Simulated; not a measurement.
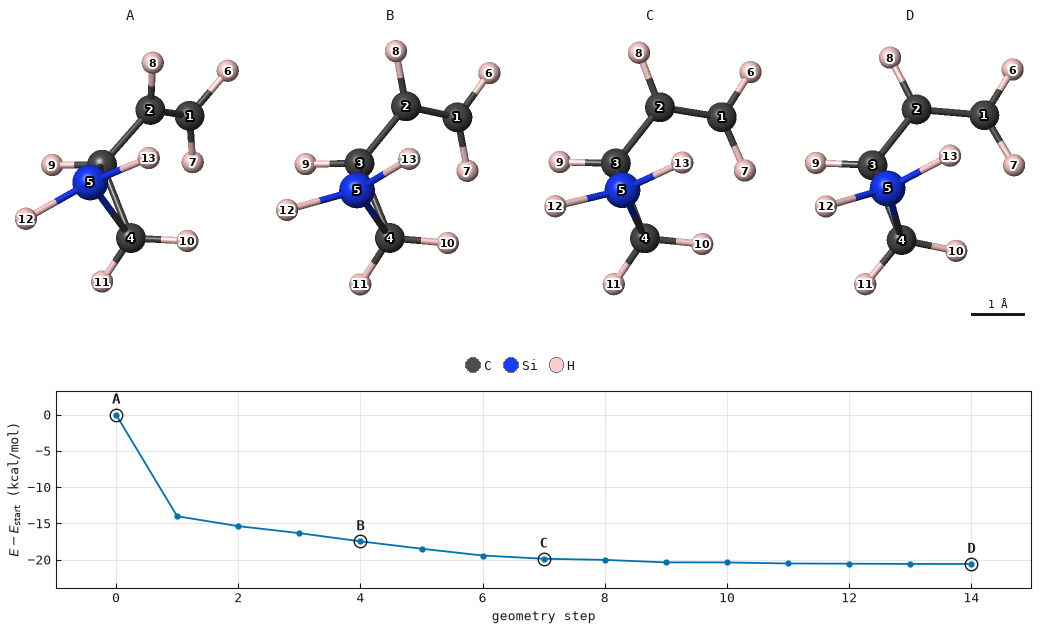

Frames of a relaxation of C₄H₈Si (coarse preliminary run), marked on the history of the run. Style: ball-and-stick. Shown from a free direction.

The start comes from a force field.

Computed with an electronic-structure code, RKS PBE-D4/def2-SVP.

Input file:
```yaml
crystal:
  periodic: [false, false, false]
  atoms:
    - {symbol: C, position_ang: [-1.924900, 0.584000, -0.788400]}
    - {symbol: C, position_ang: [-1.231900, 0.166100, 0.212900]}
    - {symbol: C, position_ang: [-0.050600, -0.643600, 0.051100]}
    - {symbol: C, position_ang: [1.251300, -0.036100, -0.606500]}
    - {symbol: Si, position_ang: [1.406000, -0.368400, 1.204500]}
    - {symbol: H, position_ang: [-2.867000, 1.232100, -0.618900]}
    - {symbol: H, position_ang: [-1.673000, 0.429700, -1.827300]}
    - {symbol: H, position_ang: [-1.529100, 0.413700, 1.218000]}
    - {symbol: H, position_ang: [-0.211200, -1.679200, -0.075400]}
    - {symbol: H, position_ang: [1.173700, 1.002300, -0.849600]}
    - {symbol: H, position_ang: [1.764800, -0.677400, -1.225900]}
    - {symbol: H, position_ang: [2.432500, -1.425100, 1.414000]}
    - {symbol: H, position_ang: [1.479800, 0.967100, 1.906400]}
basis:
  gaussian: {orbitals: def2-SVP}
hamiltonian: {xc: pbe, dispersion: d4}
relax: {f_tol: 0.03, max_steps: 200}
```

Command:
```bash
dft run in.yaml --threads 4 --pin off --events-out ev --progress --plain --max-ram 10444MiB
```

### What happens along the run?

The largest move after the best rigid fit is that of H7, 1.37 Å. Largest moves by element: H 1.37 Å, C 0.52 Å, Si 0.35 Å. Among the contacts that change: C4–H11 1.029 → 1.103 Å, C1–C2 1.287 → 1.350 Å, C1–H6 1.156 → 1.100 Å, C3–H9 1.056 → 1.106 Å. Among the angles between lasting bonds that change: C4–Si5–H13 107.5° → 118.9°, C4–Si5–H12 108.9° → 119.0°, H10–C4–H11 120.3° → 112.5°. Among other motions, torsion angles change about C2–C3 by about 65°. Over 14 geometry steps the energy falls by 20.6 kcal/mol. The largest force component goes from 3.8 to 0.0074 eV/Å. Cost: 20 s on 4 threads of Arm Neoverse V1 (shared host). From step 0 to 4: H8 moves most (0.47 Å), energy −17.5 kcal/mol. From step 4 to 7: H7 moves most (0.56 Å), energy −2.40 kcal/mol. From step 7 to 14: H7 moves most (0.42 Å), energy −0.71 kcal/mol.
